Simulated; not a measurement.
# BiCl (built on the sites of a database entry of InCl): following an unstable mode

Which phase does BiCl (built on the sites of a database entry of InCl) fall into along its unstable mode, and how much energy does it gain?

Calculated with an electronic-structure code; DFT PBE+D3(BJ), scalar-relativistic, plane waves, PAW.

The structure was built from a prototype and need not be the compound's stable phase.

### Step 1. Set-up

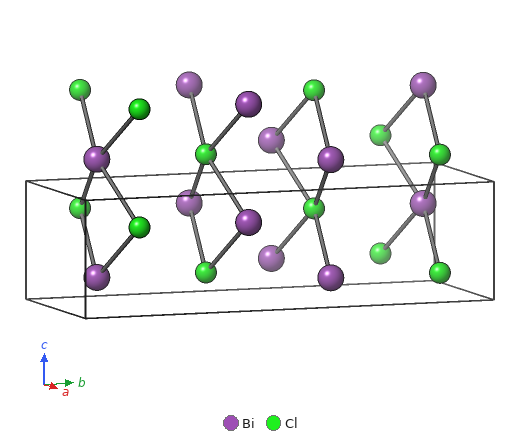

Start, viewed slightly off an axis; bismuth purple, chlorine green. 1×1×2 cells are drawn. This picture shows the conventional cell, with its axes. Some periodic images of atoms are drawn too.

### Step 2. The dispersion

The cell comes from relaxations at this level that are not shown. Stability and thermal properties need the whole zone. Linear response on a 2×2×2 q mesh gives force constants as far as a supercell of that size would.

The input, input.yaml:

```yaml
crystal:
  lattice:
    - [2.5025059948, -6.4328910364, 0.0]
    - [2.5025059948, 6.4328910364, 0.0]
    - [0.0, 0.0, 3.5121800591]
  atoms:
    - { symbol: Bi, position: [0.3994189981, 0.6005810019, 0.75] }
    - { symbol: Bi, position: [0.6005810019, 0.3994189981, 0.25] }
    - { symbol: Cl, position: [0.867677037, 0.132322963, 0.25] }
    - { symbol: Cl, position: [0.132322963, 0.867677037, 0.75] }
kpoints:
  mp_grid: { grid: [12, 12, 12] }
hamiltonian:
  xc: pbe
  dispersion: d3bj
scf:
  occupations: { method: methfessel_paxton, width: 0.2 }
output:
  eigenvalues: true
phonons:
  method: dfpt
  qmesh: [2, 2, 2]
  temperatures: { t_max: 1000, t_step: 50 }
  qpath:
    path:
      - [[0.0, 0.0, 0.0], [-0.5, 0.5, 0.0], [-0.28783362, 0.71216638, 0.0]]
      - [[0.28783362, 0.28783362, 0.0], [0.0, 0.0, 0.0], [0.0, 0.0, 0.5], [0.28783362, 0.28783362, 0.5]]
      - [[-0.28783362, 0.71216638, 0.5], [-0.5, 0.5, 0.5], [-0.5, 0.5, 0.0]]
      - [[0.0, 0.0, 0.0], [0.0, 0.5, 0.0], [0.0, 0.5, 0.5], [0.0, 0.0, 0.5], [-0.5, 0.5, 0.5]]
    npoints: 10
```

Command:

```bash
$ dft run input.yaml --threads 4 --pin off --max-ram 14336MiB --backend cpu --events-out ev --progress --plain --runs-dir out
```

Numbers of over 12 decimals in the logs are rounded to 6 here.

The program printed:

```text
Warning: phonons: the dynamical matrix that this run interpolates holds no multipole term above the dipole-dipole one, and a site of this crystal is no centre of inversion, so its interpolated transverse optical and acoustic branches and sound speeds can stay off near Gamma, and the density of states and the thermodynamics with them. What a run solves at a wave vector of phonons.qpoints, Gamma apart, where the deck admits one, is free of this, and under fd what a larger phonons.supercell samples
Engine: dft, x86_64-unknown-linux-gnu
Pseudopotentials: kind: paw
Pseudopotential: Bi, paw, valence charge 15, recommended cutoff 420 eV (normal), Bi.paw
Pseudopotential: Cl, paw, valence charge 7, recommended cutoff 420 eV (normal), Cl.paw
Functional definition: PBE
  parameter kappa = 0.804
  parameter beta = 0.066725
  exchange = pbe_x(kappa = kappa, mu = beta*pi^2/3)
  correlation = pbe_c(beta = beta)
Crystal: 4 atoms, lattice volume = 113.081 Å³
Basis set: ecut = 420 eV, 2227 PW (Γ), exchange–correlation on 96×96×48 points (8 copies of the dense FFT grid, shifted against one another)
Bands: 27, of which v1, the nominal top of the filled ones, is band 22 counted from 1 (21 counted from 0)
Symmetry: 8 space group operations
k-points: 301 of 1728
Non-local potential: Bi, projectors of the file, l = 0: 2, l = 1: 2, l = 2: 2, l = 3: 2
Non-local potential: Cl, projectors of the file, l = 0: 2, l = 1: 2, l = 2: 2
PAW form: soft (Blöchl's): semilocal exchange-correlation on the pseudo side does not see the compensation charge
PAW one-centre angular grid: Bi, 590 points (default); XC on 64 Gauss nodes
PAW one-centre angular grid: Cl, 110 points (default); XC on 64 Gauss nodes
Initial density: superposition of atomic densities (neutral atoms: chi_scale 0, normalization atom), corrected by the library's trained network
Initial wavefunctions: pseudopotential atomic-orbital guess
Functional: x = pbe(κ = 0.804, μ = 0.219515), c = pbe(β = 0.066725)
SCF iter   1: F=—  HF=-26954.908452 eV  |F-HF|=—  |Δ(HF+E_count)|=         —  Δρ=2.46e-3  dr2=1.58e-2  ethr=1.77e-3  ⟨swp⟩=6.8  Hψ=38127  notcnv=0
preconditioner: auto → LDOS  [metal: Δε(μ)=0.004 eV  Ē_g=9.385 eV  σ=0.200 eV  W_gap=0.02  n_scr=26 (ndim 8)  ℏωp=17.1 eV  f_vac=0.013  D(μ)=2.60/eV (n_scr^D=18)  β→1.0]
SCF iter   2: F=—  HF=-26954.905234 eV  |F-HF|=—  |Δ(HF+E_count)|=   3.22e-3  S|Δr|=    0.00e0  Δρ=1.96e-3  dr2=8.21e-3  ethr=3.58e-5  ⟨swp⟩=2.0  Hψ=17199  notcnv=0
SCF iter   3: F=—  HF=-26954.903316 eV  |F-HF|=—  |Δ(HF+E_count)|=   1.92e-3  S|Δr|=    0.00e0  Δρ=3.79e-4  dr2=3.97e-4  ethr=1.87e-5  ⟨swp⟩=2.0  Hψ=14701  notcnv=0
SCF iter   4: F=—  HF=-26954.903269 eV  |F-HF|=—  |Δ(HF+E_count)|=   4.69e-5  S|Δr|=    0.00e0  Δρ=9.76e-5  dr2=1.91e-5  ethr=9.03e-7  ⟨swp⟩=3.0  Hψ=15821  notcnv=0
SCF iter   5: F=—  HF=-26954.903275 eV  |F-HF|=—  |Δ(HF+E_count)|=   6.45e-6  S|Δr|=    0.00e0  Δρ=3.96e-5  dr2=1.89e-6  ethr=4.35e-8  ⟨swp⟩=2.0  Hψ=14699  notcnv=0
SCF iter   6: F=—  HF=-26954.903273 eV  |F-HF|=—  |Δ(HF+E_count)|=   2.32e-6  S|Δr|=    0.00e0  Δρ=8.55e-6  dr2=9.95e-8  ethr=4.30e-9  ⟨swp⟩=2.0  Hψ=14693  notcnv=0
SCF iter   7: F=—  HF=-26954.903273 eV  |F-HF|=—  |Δ(HF+E_count)|=   5.26e-8  S|Δr|=    0.00e0  Δρ=2.62e-6  dr2=8.25e-9  ethr=2.26e-10  ⟨swp⟩=3.0  Hψ=16014  notcnv=0
SCF iter   8: F=—  HF=-26954.903273 eV  |F-HF|=—  |Δ(HF+E_count)|=  3.02e-10  S|Δr|=    0.00e0  Δρ=8.85e-7  dr2=9.80e-10  ethr=1.87e-11  ⟨swp⟩=2.0  Hψ=14695  notcnv=0
SCF iter   9: F=—  HF=-26954.903273 eV  |F-HF|=—  |Δ(HF+E_count)|=  1.86e-10  S|Δr|=    0.00e0  Δρ=2.14e-7  dr2=4.89e-11  ethr=2.23e-12  ⟨swp⟩=2.0  Hψ=14700  notcnv=0
SCF iter  10: F=-26954.903273 eV  HF=-26954.903273 eV  |F-HF|=1.09e-11  |Δ(HF+E_count)|=  1.82e-11  S|Δr|=    0.00e0  Δρ=4.40e-8  dr2=1.52e-12  ethr=1.00e-12  ⟨swp⟩=7.3  Hψ=41333  notcnv=0
SCF 1 converged in 10 iterations: F = -26954.903273 eV  dr2 = 1.52e-12
  greatest PAW one-centre occupation: 0.989 electrons in one spin orbital (limit 2), on the Bi atom at site 1 (counted from 0), in its partial waves of l = 2
Initial density: read from a saved state, or passed on in memory by an earlier SCF of this step, an earlier step, the calling program or the single point that the run made first
iter 1 solved again at ethr=2.27e-7 eV; its pass at ethr=3.10e-3 eV (dr2=9.98e-5 eV) is discarded
SCF iter   1: F=—  HF=-26954.903275 eV  |F-HF|=—  |Δ(HF+E_count)|=         —  Δρ=6.52e-7  dr2=2.85e-10  ethr=2.27e-7  ⟨swp⟩=3.3  Hψ=63019  notcnv=0
eigensolver tolerance schedule: the retry pair's looser diagonalisation over-reported the residual by 350202.41 of it (diagonalisation noise at an unbounded share of the residual, at the tolerance the schedule requests for it); recorded, not acted on — ethr = c·dr2/N_el stays at c = 1.0e-1
preconditioner: auto → LDOS  [metal: Δε(μ)=0.003 eV  Ē_g=9.370 eV  σ=0.200 eV  W_gap=0.01  n_scr=26 (ndim 8)  ℏωp=17.1 eV  f_vac=0.015  D(μ)=2.60/eV (n_scr^D=18)  β→1.0]
SCF iter   2: F=—  HF=-26954.903273 eV  |F-HF|=—  |Δ(HF+E_count)|=   1.58e-6  S|Δr|=    0.00e0  Δρ=9.29e-7  dr2=6.43e-10  ethr=1.00e-12  ⟨swp⟩=4.2  Hψ=25623  notcnv=0
SCF iter   3: F=—  HF=-26954.903273 eV  |F-HF|=—  |Δ(HF+E_count)|=  2.58e-10  S|Δr|=    0.00e0  Δρ=3.81e-7  dr2=9.65e-11  ethr=1.00e-12  ⟨swp⟩=2.0  Hψ=14239  notcnv=0
SCF iter   4: F=—  HF=-26954.903273 eV  |F-HF|=—  |Δ(HF+E_count)|=  2.91e-11  S|Δr|=    0.00e0  Δρ=2.53e-7  dr2=4.28e-11  ethr=1.00e-12  ⟨swp⟩=1.0  Hψ=8127  notcnv=0
SCF iter   5: F=-26954.903273 eV  HF=-26954.903273 eV  |F-HF|=0.00e0  |Δ(HF+E_count)|=  2.18e-11  S|Δr|=    0.00e0  Δρ=7.86e-8  dr2=4.00e-12  ethr=1.00e-12  ⟨swp⟩=3.0  Hψ=23226  notcnv=0
SCF 2 converged in 5 iterations: F = -26954.903273 eV  dr2 = 4.00e-12
phonons: the bands overlap, so this run is a metal and interpolates without the dipole-dipole term. If the crystal is really an insulator or semiconductor, its LO-TO splitting is missing
NSCF: frozen V_eff on 301 k-points
WARN: eigensolver did not converge in 91 slots of this pass, the one above among them; of largest residual over every band (k=299): 1 band(s) unlocked (lowest unlocked band 26, counted from 0; max residual 3.84e-3 eV among the unlocked bands, 3.84e-3 eV over every band); of lowest unlocked band (k=3): band 26
NSCF: frozen V_eff on 301 k-points
DFPT response loops at q = (0, 0, 0) (fractional): preconditioner auto → Kerker (q_TF=auto, 2.331 Å⁻¹) (partly filled bands, converged f_vac=0.015); β = 1.00, the filter's whole step (`scf.mixing.beta` (0.50) is not read by the response loops under this deck's `scf.mixing.preconditioner`; to damp them name `kerker` or `kerker_dos`, under which they read `scf.mixing.beta`, and type it under 1.00, their step now; both keys bind the ground state too); Broyden in place of MSR1
NSCF: frozen V_eff on 602 k-points
DFPT response loops at q = (0, 0, -0.5) (fractional): mixed as the last ones told, above
NSCF: frozen V_eff on 1036 k-points
DFPT response loops at q = (0, -0.5, 0) (fractional): mixed as the last ones told, above
NSCF: frozen V_eff on 1036 k-points
DFPT response loops at q = (0, -0.5, -0.5) (fractional): mixed as the last ones told, above
NSCF: frozen V_eff on 602 k-points
DFPT response loops at q = (-0.5, -0.5, 0) (fractional): mixed as the last ones told, above
NSCF: frozen V_eff on 602 k-points
DFPT response loops at q = (-0.5, -0.5, -0.5) (fractional): mixed as the last ones told, above
SCF converged after 10 iterations
Stability not checked: this state was not tested for a lower state beside it, because cold or Methfessel-Paxton smearing, or corrected tetrahedra, fill the levels in a way that the test cannot read (fill_not_monotonic; see scf.lower_state_search)
Free energy (F): -26954.903273 eV
Harris-Foulkes:  -26954.903273 eV  (|F-HF|=1.09e-11)
Internal energy: -26954.895206 eV  (E = F + TS)
E sigma→0 (E₀):  -26954.901256 eV
Entropy (-TS):   -0.008067 eV (-2.017 meV/atom)
Fermi energy:    8.317861 eV
Step filling:    the computed levels leave a gap of 0.0008 eV = 0.0 smearing widths at the electron count; against every level under it full and every level over it empty, smearing changes F+E_penalty+E_count by -5.225 meV and its σ→0 estimate by -3.209 meV
--- Per-component energies (eV) ---
  E_band       = -265.824926
  E_kinetic    = 924.938273
  E_local      = -3683.076324  (includes V_loc(G=0)·N_el)
  E_nonlocal   = 1178.391092
  E_hartree    = 1205.543715
  E_xc         = -517.087712
  E_vxc        = -532.560291  (∫ρ·V_xc dr)
  E_paw        = -22643.591660  (= ΣΔE_a)
  E_vpaw       = -564.604386  (= ΣTr[D̂ρ^β])
  E_aug_tail   = -0.000685  (compensation charges beyond the density's cutoff)
  E_ewald      = -3418.680352
  E_disp       = -1.331553  (pairwise vdW)
  E_smearing   = -0.008067  (= −TS)
  E_closure    = 0.000000  (closes the sum)
  Σ components = -26954.903273   (vs F -26954.903273, Δ=0.00e0)
--- Band table (eV; the first three rows and the last of 301) ---
  k-point 0: bands = [... 18 lower, 5.2464, 5.3932, 7.1261, 9.5650, 10.5390, 11.0437, 11.4568, 12.9080, ... 1 higher]
  k-point 1: bands = [... 18 lower, 5.2358, 5.2777, 7.2141, 9.4788, 9.5149, 11.2125, 11.5536, 12.0382, ... 1 higher]
  k-point 2: bands = [... 18 lower, 4.8727, 5.2777, 7.4207, 8.1433, 9.2231, 10.5216, 10.5804, 11.6849, ... 1 higher]
  k-point 300: bands = [... 18 lower, 4.7954, 4.7954, 5.3481, 5.3481, 8.0839, 8.0839, 9.4146, 9.4146, ... 1 higher]
--- Phonons (Γ-DFPT): 6 representative perturbations + reference (Σ response iterations 18) ---
  ASR residual: 5.380e-5 → 0.000e0 eV/Å²; symmetrization residual: 1.215e-5 eV/Å²
  pairwise dispersion correction: d3bj (s6 = 1.0, s8 = 0.7875, a1 = 0.4289, a2_bohr = 4.4407), with the weights of each atom's references fixed at the reference crystal's, and the forces and stress that the weights' published response gives there kept as a pressure on the atom's counted neighbours (hamiltonian.dispersion)
  ASR residual per site (eV/Å²): 8.93e-6 8.93e-6 5.38e-5 5.38e-5
  Γ frequencies (cm⁻¹): -47.17 -45.09 0.00 0.00 0.00 13.20 56.85 73.93 78.84 107.84 119.59 120.14
--- Phonons (arbitrary-q DFPT): 6 irreducible q on the 2×2×2 mesh ---
  q = [0.0000, 0.0000, 0.0000] (star 1, of the zone-centre solve; hermiticity 4.48e-6, symmetrization 1.36e-13): -47.17 -45.09 -0.00 0.00 0.00 13.20 56.85 73.93 78.84 107.84 119.59 120.14
  q = [0.0000, 0.0000, -0.5000] (star 1, 6 solved perturbations on 301 of 1728 k-point pairs; hermiticity 7.31e-6, symmetrization 7.85e-8): -32.90 -32.90 36.88 36.88 67.38 67.38 72.50 72.50 82.17 82.17 150.37 150.37
  q = [0.0000, -0.5000, 0.0000] (star 2, 6 solved perturbations on 518 of 1728 k-point pairs; hermiticity 4.75e-6, symmetrization 7.19e-7): -91.19 -81.09 -79.70 -15.01 29.23 53.46 71.65 78.89 83.08 102.53 124.77 126.35
  q = [0.0000, -0.5000, -0.5000] (star 2, 6 solved perturbations on 518 of 1728 k-point pairs; hermiticity 6.89e-6, symmetrization 4.97e-8): -28.78 -28.78 7.45 7.45 72.82 72.82 97.77 97.77 135.09 135.09 142.12 142.12
  q = [-0.5000, -0.5000, 0.0000] (star 1, 6 solved perturbations on 301 of 1728 k-point pairs; hermiticity 4.88e-6, symmetrization 1.68e-8): -51.76 -42.39 -6.78 7.09 19.99 40.50 56.06 77.90 82.52 105.35 114.49 115.23
  q = [-0.5000, -0.5000, -0.5000] (star 1, 6 solved perturbations on 301 of 1728 k-point pairs; hermiticity 1.09e-5, symmetrization 3.63e-8): -39.71 -39.71 25.69 25.69 62.52 62.52 77.94 77.94 85.68 85.68 151.67 151.67
  sum rule: each row above includes the acoustic sum rule's correction from the zone centre's row sums; it moved no ω² by more than (0.64 cm⁻¹)²
  mesh force constants: q→R imaginary residual 1.23e-17; ASR residual 5.380e-5 → 0.000e0 eV/Å²; symmetrization residual 4.441e-16 eV/Å²
  interpolated dispersion: 114 rows × 12 modes
  density of states and harmonic sums: on the 14×14×18 q-mesh, interpolated from the force constants of a 2×2×2 supercell (no non-analytic term)
  largest difference from the sums on the solved wave vectors: F 1.70e-1 eV, S 2.39e-4 and C_V 7.31e-5 eV/K
  zero-point energy: 0.047521 eV/cell   skipped modes (ω ≤ 0): 1292, of them read as no rigid motion or as one in doubt: 1289 (2.195e0 modes/cell left out, lowest -91.19 cm⁻¹)   left out of the sums: 1.83e-1 of the cell's modes: C_V's classical limit lies that fraction below 3 k_B per atom; for a crystal, a wire or a layer, F and S can be off by more, and a phonons.interpolated_qmesh denser along its periods is the remedy for the sampling
```

It took 15 min on 4 threads of Intel Xeon Platinum 8223CL at 3.00GHz (Skylake/Cascade Lake), shared host; peak memory 4.4 GiB.

The column dr2 measures how far the density is from self-consistency, as an energy; F and HF (Harris–Foulkes) agree once it is small.

Numbers from this step:

| Quantity | Value |
| --- | --- |
| volume per atom | 28.27 Å³ |
| gap on the k-mesh | 0 eV |
| sum-rule residual before enforcement | 5.38e-5 eV/Å² |
| lowest frequency on the path | -91.19 cm⁻¹ |
| point group | mmm |
| highest frequency on the path or at a solved wavevector | 151.7 cm⁻¹ |
| highest optical mode at the zone centre (no LO-TO term) | 120.1 cm⁻¹ |
| lowest optical zone-centre mode | -47.17 cm⁻¹ |
| lowest mode on the q mesh (acoustic modes at Γ apart) | -91.19 cm⁻¹ |

Frequencies (cm⁻¹) solved at each irreducible wavevector; negative means imaginary. Frequencies by wavevector, by row:

```csv
q in reciprocal lattice units,star,mode 1,mode 2,mode 3,mode 4,mode 10,mode 11,mode 12
0 0 0,1,-47.2,-45.1,0,0,107.8,119.6,120.1
0 0 -0.5,1,-32.9,-32.9,36.9,36.9,82.2,150.4,150.4
0 -0.5 0,2,-91.2,-81.1,-79.7,-15,102.5,124.8,126.3
0 -0.5 -0.5,2,-28.8,-28.8,7.5,7.5,135.1,142.1,142.1
-0.5 -0.5 0,1,-51.8,-42.4,-6.8,7.1,105.3,114.5,115.2
-0.5 -0.5 -0.5,1,-39.7,-39.7,25.7,25.7,85.7,151.7,151.7
```

Interpolated from a 2×2×2 q mesh, rough between the solved points. The phonon branches at the labelled points (cm⁻¹):

| point | branch 1 | branch 2 | branch 3 | branch 4 | branch 9 | branch 10 | branch 11 | branch 12 |
| --- | --- | --- | --- | --- | --- | --- | --- | --- |
| Γ | -47 | -45 | 0 | 0 | 79 | 108 | 120 | 120 |
| Y | -52 | -42 | -7 | 7 | 82 | 105 | 114 | 115 |
| C0 | -90 | -79 | -76 | -15 | 81 | 104 | 122 | 125 |
| jump to Σ0 | -90 | -79 | -76 | -15 | 81 | 104 | 122 | 125 |
| Γ | -47 | -45 | 0 | 0 | 79 | 108 | 120 | 120 |
| Z | -33 | -33 | 37 | 37 | 82 | 82 | 150 | 150 |
| A0 | -26 | -26 | -5 | -5 | 135 | 135 | 140 | 140 |
| jump to E0 | -26 | -26 | -5 | -5 | 135 | 135 | 140 | 140 |
| T | -40 | -40 | 26 | 26 | 86 | 86 | 152 | 152 |
| Y | -52 | -42 | -7 | 7 | 82 | 105 | 114 | 115 |
| jump to Γ | -47 | -45 | 0 | 0 | 79 | 108 | 120 | 120 |
| S | -91 | -81 | -80 | -15 | 83 | 102 | 125 | 126 |
| R | -29 | -29 | 7 | 7 | 135 | 135 | 142 | 142 |
| Z | -33 | -33 | 37 | 37 | 82 | 82 | 150 | 150 |
| T | -40 | -40 | 26 | 26 | 86 | 86 | 152 | 152 |

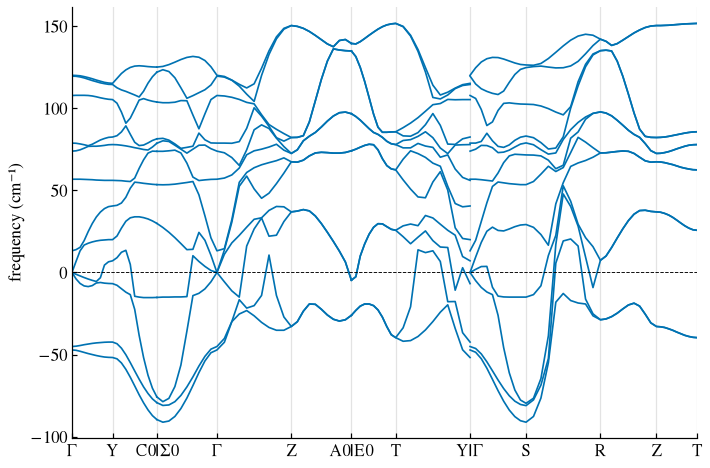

Phonon branches along the path.

Symmetry leaves 6 wavevectors to solve. The lowest mode among them, the acoustic zeros apart, lies at q = (0, -0.5, 0) and is imaginary, 91.2i cm⁻¹, so the energy falls along it.

### Step 3. The mode frozen in, largest atomic shift 0 Å

The mode followed lies at q = (0, -0.5, 0) with frequency 91.2i cm⁻¹, the softest among the wavevectors solved. At small amplitude the distorted cell has space group no. 14 by a symmetry search on the positions. The undistorted cell that holds it gives the zero of energy on the same k mesh.

System of this step: BiCl (built on the sites of a database entry of InCl). It takes space group Cmcm (No. 63, orthorhombic). The conventional cell has a = 5.005 Å, b = 12.866 Å, c = 3.512 Å, α = 90.00°, β = 90.00°, γ = 90.00°. Nearest to Bi lie 4 Cl at 3.08 Å and 2 Bi at 3.13 Å. Nearest to Cl lie 4 Bi at 3.08 Å. Farther neighbours and most contacts between anions are not listed.

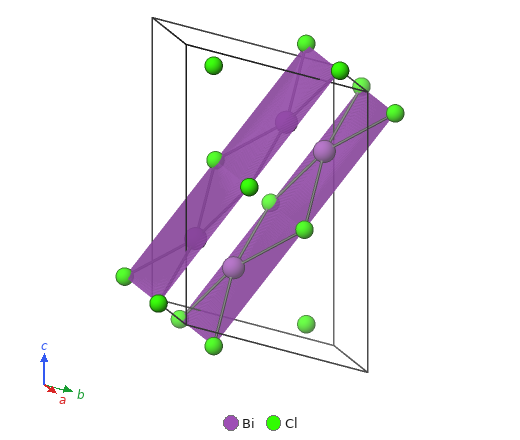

The cell of this step (bismuth purple, chlorine green). Bonds to atoms that aren't drawn are left out. Some periodic images of atoms are drawn too.

The input, input.yaml:

```yaml
crystal:
  lattice:
    - [0.0, 0.0, 3.5121800591]
    - [2.5025059948, -6.4328910364, 0.0]
    - [7.5075179844, 6.4328910364, 0.0]
  atoms:
    - { symbol: Bi, position: [0.75, 0.0991284971, 0.300290501] }
    - { symbol: Bi, position: [0.75, 0.5991284971, 0.800290501] }
    - { symbol: Bi, position: [0.25, 0.4008715029, 0.199709499] }
    - { symbol: Bi, position: [0.25, 0.9008715029, 0.699709499] }
    - { symbol: Cl, position: [0.25, 0.8015155555, 0.0661614815] }
    - { symbol: Cl, position: [0.25, 0.3015155555, 0.5661614815] }
    - { symbol: Cl, position: [0.75, 0.6984844445, 0.4338385185] }
    - { symbol: Cl, position: [0.75, 0.1984844445, 0.9338385185] }
kpoints:
  mp_grid: { grid: [10, 6, 4] }
hamiltonian:
  xc: pbe
  dispersion: d3bj
scf:
  occupations: { method: methfessel_paxton, width: 0.2 }
output:
  forces: true
  stress: true
  eigenvalues: true
```

The program printed:

```text
[...]
Crystal: 8 atoms, lattice volume = 226.161 Å³
Basis set: ecut = 420 eV, 4425 PW (Γ), exchange–correlation on 48×96×144 points (8 copies of the dense FFT grid, shifted against one another)
Bands: 53, of which v1, the nominal top of the filled ones, is band 44 counted from 1 (43 counted from 0)
Symmetry: 8 space group operations
[...]
k-points: 84 of 240
[...]
k-point 0: bands = [... 40 lower, 6.7468, 7.1196, 7.3849, 8.7591, 9.5642, 9.7289, 10.5229, 10.7415, ... 5 higher]
  k-point 1: bands = [... 40 lower, 6.3748, 6.8987, 8.0819, 9.2140, 9.4311, 9.8441, 10.4043, 10.7673, ... 5 higher]
  k-point 2: bands = [... 40 lower, 6.4770, 6.4770, 8.9215, 8.9215, 10.1225, 10.1225, 10.1522, 10.1522, ... 5 higher]
  k-point 83: bands = [... 40 lower, 5.3434, 5.3434, 7.0298, 7.0298, 8.0827, 8.0827, 9.4047, 9.4047, ... 5 higher]
[key lines of the parts left out:]
SCF converged after 7 iterations
Free energy (F): -53909.822793 eV
Fermi energy:    8.358917 eV
P = ⅓ Tr σ = -0.0886 GPa (-0.886 kbar)
```

The job ended after 12 s (4 threads; peak memory 1.1 GiB).

This step gave:

```
pressure                         : -0.08862 GPa
energy from the undistorted cell : 0 meV/atom
```

The run ends at a pressure of -0.09 GPa, with forces up to 0.094 eV/Å.

(Part 1 of 3 ends here.)

[Logs are printed without paths, hosts, clocks, repeated set-up lines and the standing remarks that a program may print on its own settings, such as how far it seeks lower states.]

[Hosts, paths, dates, database ids (printed as entryN), source tags and the programs' standing remarks are cut or masked in the printed files.]
